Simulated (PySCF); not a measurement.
**NH3: NMR shifts at several levels of theory**

Aim: compute the NMR shifts of NH3 (`N`) at several levels, and see how far they spread and what each costs.

The runs use PySCF 2.14.0, with density-fitted response routines of our own; the level of theory stands in each step. All values are computed, except where a source is named. Atoms are numbered from 0 throughout.

### Step 1. Starting geometry

4 atoms, charge 0, multiplicity 1; geometry from: GFN2-xTB.

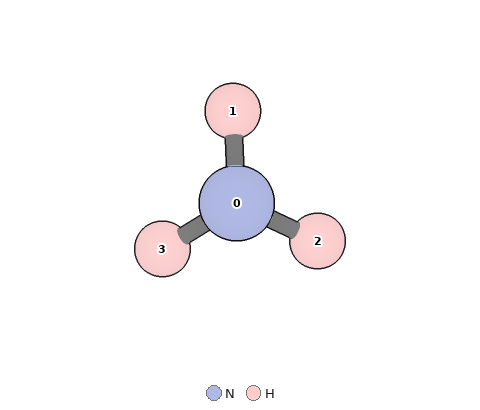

As it starts; nitrogen light blue, hydrogen pink, atoms numbered.

### Step 2. Shielding tensors: mPW1PW91/MINI

Job settings and geometry (Å):

```
{"job": {"kind": "nmr", "xc": "mPW1PW91", "basis": "MINI", "pop": false}, "charge": 0, "multiplicity": 1}
N      0.005567     0.002694     0.269341
H      0.924501    -0.196064    -0.106804
H     -0.630350    -0.700539    -0.086466
H     -0.289484     0.898682    -0.098925
```

Method: GIAO mPW1PW91/MINI NMR shielding, non-relativistic, gas phase.

Command:

```console
> OMP_NUM_THREADS=1 python probes_run.py task.json out
```

The driver reads the jobs from task.json and runs them one after another.

The program printed:

```text
coarse grid: 2928 points
cycle   1  E = -56.0376145317  dE =  5.659e-02  |g| = 3.365e-01  |ddm| = 2.178e+00
cycle   2  E = -56.0527682777  dE = -1.515e-02  |g| = 2.692e-01  |ddm| = 8.898e-01
cycle   3  E = -56.0758091355  dE = -2.304e-02  |g| = 1.586e-03  |ddm| = 3.946e-01
cycle   4  E = -56.0758103377  dE = -1.202e-06  |g| = 1.372e-04  |ddm| = 5.477e-03
final grid: 27112 points
cycle   5  E = -56.0714975908  dE = -1.481e-06  |g| = 2.110e-03  |ddm| = 7.709e-03
cycle   6  E = -56.0714981240  dE = -5.332e-07  |g| = 1.708e-03  |ddm| = 5.702e-03
cycle   7  E = -56.0714990478  dE = -9.238e-07  |g| = 1.543e-05  |ddm| = 2.474e-03
cycle   8  E = -56.0714990480  dE = -1.621e-10  |g| = 1.525e-07  |ddm| = 7.257e-05
converged SCF energy = -56.0714990480

GIAO shielding tensors (ppm)
atom      isotropic    diamagn.    paramagn.     s11        s22        s33       span
  0 N      300.584     309.635      -9.051    256.349    322.678    322.726     66.378
  1 H       30.985      26.854       4.131     24.929     26.779     41.247     16.318
  2 H       30.983      26.848       4.134     24.928     26.777     41.242     16.314
  3 H       30.983      26.851       4.132     24.929     26.778     41.243     16.314
```

Wall time 0.21 s (1 thread of Intel Xeon at 2.30GHz, shared host).

The references, computed at this level on geometries of the same kind, shield at (ppm): 1H TMS 30.72, 15N NH3 300.6. Their shielding less the atom's gives the shift. The references are single molecules in the gas phase, so shifts against H2O, NH3, PH3, H3PO4 or CFCl3 are not on the usual liquid scales and can be off by tens of ppm. This molecule is itself the reference for 15N, where its shift is zero by definition. Atoms listed in one row are averaged.

| atoms | environment | σ (ppm) | δ (ppm) |
| --- | --- | --- | --- |
| H1, H2, H3 | hydrogen on a nitrogen | 30.98 | -0.26 |
| N0 | nitrogen bonded to 3 H | 300.6 | 0.0 |

### Step 3. Nuclear shieldings: WP04/MINI

Job settings and geometry (Å):

```
{"job": {"kind": "nmr", "xc": "WP04", "basis": "MINI", "pop": false}, "charge": 0, "multiplicity": 1}
N      0.005567     0.002694     0.269341
H      0.924501    -0.196064    -0.106804
H     -0.630350    -0.700539    -0.086466
H     -0.289484     0.898682    -0.098925
```

Method: GIAO WP04/MINI NMR shielding, non-relativistic, gas phase.

The program printed:

```text
coarse grid: 2928 points
cycle   1  E = -57.3667817139  dE =  6.834e-02  |g| = 4.099e-01  |ddm| = 2.154e+00
cycle   2  E = -57.3791528831  dE = -1.237e-02  |g| = 3.744e-01  |ddm| = 1.189e+00
cycle   3  E = -57.4252155551  dE = -4.606e-02  |g| = 1.657e-03  |ddm| = 5.680e-01
cycle   4  E = -57.4252163898  dE = -8.347e-07  |g| = 1.161e-04  |ddm| = 4.069e-03
final grid: 27112 points
cycle   5  E = -57.4191842457  dE = -4.802e-07  |g| = 2.101e-03  |ddm| = 6.853e-03
cycle   6  E = -57.4191844871  dE = -2.413e-07  |g| = 1.926e-03  |ddm| = 6.127e-03
cycle   7  E = -57.4191857027  dE = -1.216e-06  |g| = 3.841e-06  |ddm| = 2.909e-03
cycle   8  E = -57.4191857027  dE = -6.281e-12  |g| = 3.920e-07  |ddm| = 1.079e-05
converged SCF energy = -57.4191857027

GIAO shielding tensors (ppm)
atom      isotropic    diamagn.    paramagn.     s11        s22        s33       span
  0 N      283.549     311.743     -28.195    240.736    304.933    304.977     64.241
  1 H       30.455      26.260       4.195     24.561     26.516     40.289     15.728
  2 H       30.453      26.254       4.198     24.561     26.513     40.284     15.723
  3 H       30.453      26.257       4.196     24.561     26.514     40.285     15.724
```

Run time: 0.2 s. Hardware: 1 thread of Intel Xeon at 2.30GHz, shared host.

This run: δ N0 0.0, H1 -0.03 ppm (means over like atoms).

### Step 4. Nuclear shieldings: B97-2/MINI

Job settings and geometry (Å):

```
{"job": {"kind": "nmr", "xc": "B97-2", "basis": "MINI", "pop": false}, "charge": 0, "multiplicity": 1}
N      0.005567     0.002694     0.269341
H      0.924501    -0.196064    -0.106804
H     -0.630350    -0.700539    -0.086466
H     -0.289484     0.898682    -0.098925
```

Level: GIAO B97-2/MINI NMR shielding, non-relativistic, gas phase.

The program printed:

```text
coarse grid: 2928 points
cycle   1  E = -56.0263580893  dE =  5.904e-02  |g| = 3.398e-01  |ddm| = 2.175e+00
cycle   2  E = -56.0398652918  dE = -1.351e-02  |g| = 2.831e-01  |ddm| = 9.187e-01
cycle   3  E = -56.0654306747  dE = -2.557e-02  |g| = 1.386e-03  |ddm| = 4.170e-01
cycle   4  E = -56.0654311436  dE = -4.688e-07  |g| = 8.300e-05  |ddm| = 3.123e-03
final grid: 27112 points
cycle   5  E = -56.0644299978  dE = -7.714e-07  |g| = 1.815e-03  |ddm| = 6.155e-03
cycle   6  E = -56.0644303316  dE = -3.337e-07  |g| = 1.519e-03  |ddm| = 4.965e-03
cycle   7  E = -56.0644310673  dE = -7.358e-07  |g| = 7.685e-06  |ddm| = 2.222e-03
cycle   8  E = -56.0644310674  dE = -3.423e-11  |g| = 2.022e-07  |ddm| = 3.158e-05
converged SCF energy = -56.0644310674

GIAO shielding tensors (ppm)
atom      isotropic    diamagn.    paramagn.     s11        s22        s33       span
  0 N      297.956     309.465     -11.510    254.046    319.887    319.934     65.888
  1 H       31.006      26.840       4.165     24.990     26.878     41.149     16.160
  2 H       31.003      26.834       4.169     24.989     26.875     41.144     16.155
  3 H       31.004      26.837       4.167     24.990     26.876     41.146     16.156
```

Wall time 0.14 s (1 thread of Intel Xeon at 2.30GHz, shared host).

In short: δ N0 0.0, H1 -0.24 ppm (means over like atoms).

### Step 5. Nuclear shieldings: BHandHLYP/MINI

Job settings and geometry (Å):

```
{"job": {"kind": "nmr", "xc": "BHandHLYP", "basis": "MINI", "pop": false}, "charge": 0, "multiplicity": 1}
N      0.005567     0.002694     0.269341
H      0.924501    -0.196064    -0.106804
H     -0.630350    -0.700539    -0.086466
H     -0.289484     0.898682    -0.098925
```

With the program's defaults for keys left out, this is: GIAO BHandHLYP/MINI NMR shielding, non-relativistic, gas phase.

The program printed:

```text
coarse grid: 2928 points
cycle   1  E = -56.0235875255  dE =  4.075e-02  |g| = 2.939e-01  |ddm| = 2.186e+00
cycle   2  E = -56.0451275848  dE = -2.154e-02  |g| = 1.620e-01  |ddm| = 6.811e-01
cycle   3  E = -56.0535109924  dE = -8.383e-03  |g| = 5.102e-03  |ddm| = 2.400e-01
cycle   4  E = -56.0535340080  dE = -2.302e-05  |g| = 7.034e-04  |ddm| = 2.195e-02
cycle   5  E = -56.0535345329  dE = -5.249e-07  |g| = 9.127e-05  |ddm| = 3.972e-03
final grid: 27112 points
cycle   6  E = -56.0501369327  dE = -1.996e-07  |g| = 4.561e-04  |ddm| = 2.066e-03
cycle   7  E = -56.0501369833  dE = -5.061e-08  |g| = 2.566e-04  |ddm| = 1.098e-03
cycle   8  E = -56.0501370041  dE = -2.084e-08  |g| = 9.859e-06  |ddm| = 3.725e-04
cycle   9  E = -56.0501370042  dE = -9.967e-11  |g| = 2.082e-07  |ddm| = 5.931e-05
converged SCF energy = -56.0501370042

GIAO shielding tensors (ppm)
atom      isotropic    diamagn.    paramagn.     s11        s22        s33       span
  0 N      305.291     309.702      -4.411    261.832    326.997    327.044     65.212
  1 H       30.956      26.876       4.079     24.806     26.651     41.411     16.605
  2 H       30.953      26.870       4.083     24.805     26.648     41.405     16.600
  3 H       30.954      26.873       4.080     24.806     26.649     41.407     16.601
```

Run time: 0.14 s. Hardware: 1 thread of Intel Xeon at 2.30GHz, shared host.

Key values: δ N0 0.0, H1 -0.08 ppm (means over like atoms).

### Step 6. Shielding tensors: CAM-B3LYP/MINI

Job settings and geometry (Å):

```
{"job": {"kind": "nmr", "xc": "CAM-B3LYP", "basis": "MINI", "pop": false}, "charge": 0, "multiplicity": 1}
N      0.005567     0.002694     0.269341
H      0.924501    -0.196064    -0.106804
H     -0.630350    -0.700539    -0.086466
H     -0.289484     0.898682    -0.098925
```

Method: GIAO CAM-B3LYP/MINI NMR shielding, non-relativistic, gas phase.

The program printed:

```text
coarse grid: 2928 points
cycle   1  E = -56.0309311554  dE =  3.613e-02  |g| = 3.002e-01  |ddm| = 2.203e+00
cycle   2  E = -56.0520870637  dE = -2.116e-02  |g| = 1.809e-01  |ddm| = 7.103e-01
cycle   3  E = -56.0623100515  dE = -1.022e-02  |g| = 4.813e-03  |ddm| = 2.619e-01
cycle   4  E = -56.0623261355  dE = -1.608e-05  |g| = 4.270e-04  |ddm| = 1.632e-02
cycle   5  E = -56.0623263435  dE = -2.080e-07  |g| = 9.655e-05  |ddm| = 2.341e-03
final grid: 27112 points
cycle   6  E = -56.0573835032  dE = -3.731e-07  |g| = 7.048e-04  |ddm| = 2.987e-03
cycle   7  E = -56.0573836120  dE = -1.088e-07  |g| = 4.338e-04  |ddm| = 1.719e-03
cycle   8  E = -56.0573836707  dE = -5.874e-08  |g| = 1.537e-05  |ddm| = 6.204e-04
cycle   9  E = -56.0573836710  dE = -2.469e-10  |g| = 2.980e-07  |ddm| = 9.529e-05
converged SCF energy = -56.0573836710

GIAO shielding tensors (ppm)
atom      isotropic    diamagn.    paramagn.     s11        s22        s33       span
  0 N      301.522     310.015      -8.494    258.518    322.999    323.048     64.530
  1 H       30.957      26.893       4.063     24.855     26.748     41.266     16.411
  2 H       30.954      26.888       4.066     24.855     26.746     41.261     16.406
  3 H       30.955      26.890       4.064     24.855     26.746     41.262     16.407
```

Run time: 0.19 s. Hardware: 1 thread of Intel Xeon at 2.30GHz, shared host.

Key values: δ N0 0.0, H1 -0.17 ppm (means over like atoms).

### Step 7. Nuclear shieldings: wB97X-D/MINI

Job settings and geometry (Å):

```
{"job": {"kind": "nmr", "xc": "wB97X-D", "basis": "MINI", "pop": false}, "charge": 0, "multiplicity": 1}
N      0.005567     0.002694     0.269341
H      0.924501    -0.196064    -0.106804
H     -0.630350    -0.700539    -0.086466
H     -0.289484     0.898682    -0.098925
```

Method: GIAO wB97X-D/MINI NMR shielding, non-relativistic, gas phase.

The program printed:

```text
coarse grid: 2928 points
cycle   1  E = -56.0440783788  dE =  2.081e-02  |g| = 2.901e-01  |ddm| = 2.209e+00
cycle   2  E = -56.0663382022  dE = -2.226e-02  |g| = 1.541e-01  |ddm| = 6.560e-01
cycle   3  E = -56.0737414545  dE = -7.403e-03  |g| = 6.500e-03  |ddm| = 2.226e-01
cycle   4  E = -56.0737673504  dE = -2.590e-05  |g| = 4.278e-04  |ddm| = 1.866e-02
cycle   5  E = -56.0737675509  dE = -2.005e-07  |g| = 1.223e-04  |ddm| = 2.100e-03
final grid: 27112 points
cycle   6  E = -56.0699186905  dE = -5.920e-06  |g| = 2.232e-03  |ddm| = 1.089e-02
cycle   7  E = -56.0699200431  dE = -1.353e-06  |g| = 1.243e-03  |ddm| = 5.484e-03
cycle   8  E = -56.0699205249  dE = -4.819e-07  |g| = 9.966e-05  |ddm| = 1.788e-03
cycle   9  E = -56.0699205361  dE = -1.115e-08  |g| = 1.674e-06  |ddm| = 6.509e-04
cycle  10  E = -56.0699205361  dE = -1.933e-12  |g| = 4.000e-08  |ddm| = 6.697e-06
converged SCF energy = -56.0699205361

GIAO shielding tensors (ppm)
atom      isotropic    diamagn.    paramagn.     s11        s22        s33       span
  0 N      300.744     309.940      -9.196    256.078    323.055    323.100     67.022
  1 H       30.960      26.857       4.103     24.903     26.729     41.249     16.346
  2 H       30.958      26.852       4.106     24.903     26.728     41.244     16.341
  3 H       30.959      26.855       4.104     24.903     26.728     41.245     16.342
```

Run time: 0.22 s. Hardware: 1 thread of Intel Xeon at 2.30GHz, shared host.

This run: δ N0 0.0, H1 -0.19 ppm (means over like atoms).

(Part 1 of 2 ends here.)
